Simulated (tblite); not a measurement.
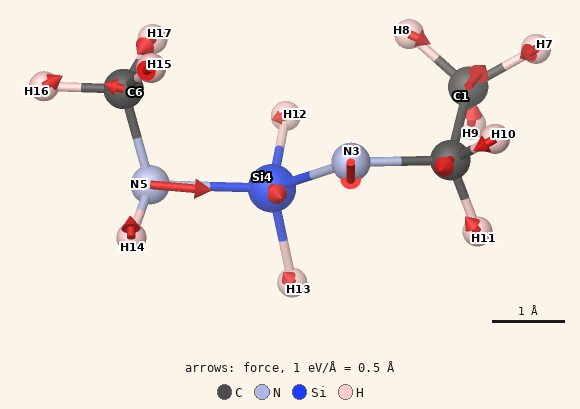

Starting geometry of C3H11N2Si (multiplicity 2) with the computed forces as red arrows. A ball-and-stick model, seen at a tilt.

All numbers below come from tblite 0.8.0, GFN2-xTB geometry optimisation, gas phase. 

### What follows when this structure is relaxed?

It isn't relaxed: the largest force vector, on an N atom, is 1.74 eV/Å. The final displacements have little in common with the starting forces (cosine between the two patterns 0.26). The atom that moves furthest after the best rigid fit is an H atom (1.32 Å). By element the largest moves are H 1.32 Å, N 0.97 Å, Si 0.54 Å, C 0.46 Å. Some distances before and after: N–Si 1.768 → 1.679 Å, C–N 1.434 → 1.394 Å, H–Si 1.493 → 1.458 Å, C–H 1.116 → 1.089 Å. Among the angles between lasting bonds that change: C–N–Si 114.6° → 135.5°, N–Si–H 108.7° → 122.7°, Si–N–C 110.6° → 121.6°. Among other motions, groups turn about C–N by about 85°, N–Si by about 80°, C–C by about 40°. Over 107 geometry steps the energy falls by 67.0 kJ/mol.

Time and hardware: the GFN2-xTB geometry optimisation behind this (17 atoms in its input) took 0.73 s of wall time on one thread of Arm Neoverse V1, with a peak memory of 0.18 GiB. The host was shared with other jobs.
